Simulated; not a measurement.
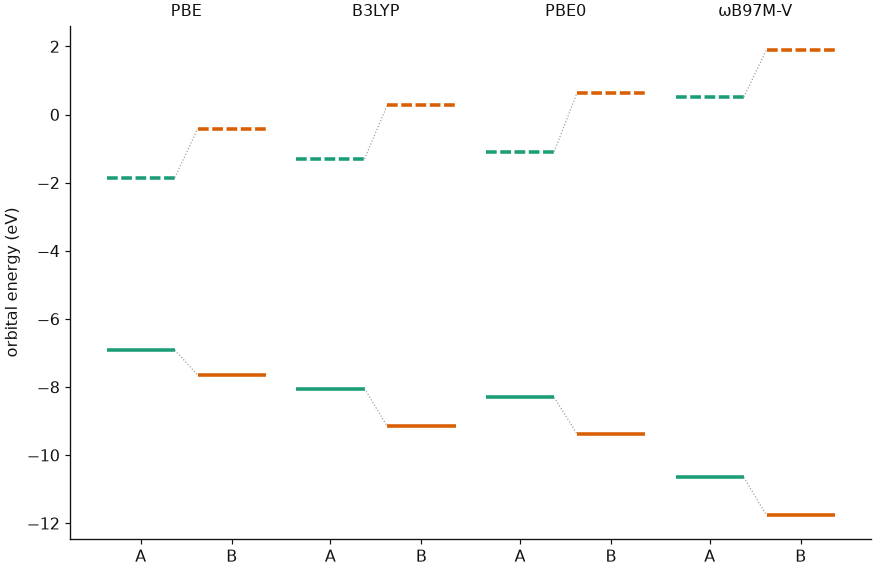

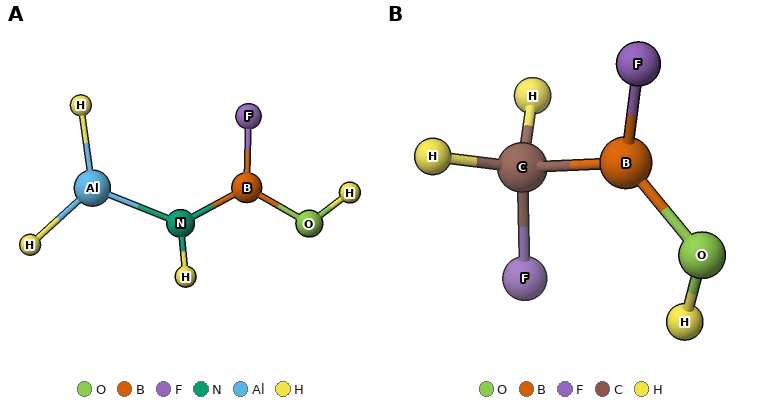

One change: A, AlBNH₄OF (SMILES OB(F)[NH][AlH2]), becomes B, CH₃BF₂O (SMILES OB(F)CF). AlNH₃ (bound through N) on B is replaced by CH₂F (bound through C). HOMO (solid) and LUMO (dashed) computed in def2-TZVPP at PBE0-D4/def2-TZVP geometries, both minima by their frequencies, gas phase. Empty levels above zero depend strongly on the basis.

### What does the change do to HOMO and LUMO?

PBE: the HOMO falls by 0.73 eV, the LUMO rises by 1.44 eV, and the separation goes from 5.06 to 7.23 eV. B3LYP: the HOMO falls by 1.11 eV, the LUMO rises by 1.58 eV, and the separation goes from 6.74 to 9.44 eV. PBE0: the HOMO falls by 1.07 eV, the LUMO rises by 1.72 eV, and the separation goes from 7.22 to 10.01 eV. ωB97M-V: the HOMO falls by 1.12 eV, the LUMO rises by 1.39 eV, and the separation goes from 11.17 to 13.68 eV.

### Do the functionals agree on the effect?

They agree on the direction for both levels; the HOMO shift lies between −1.12 and −0.73 eV and the LUMO shift between 1.39 and 1.72 eV, while the separations themselves differ by up to 6.5 eV between functionals.

Caveats: one conformer of each flexible molecule.
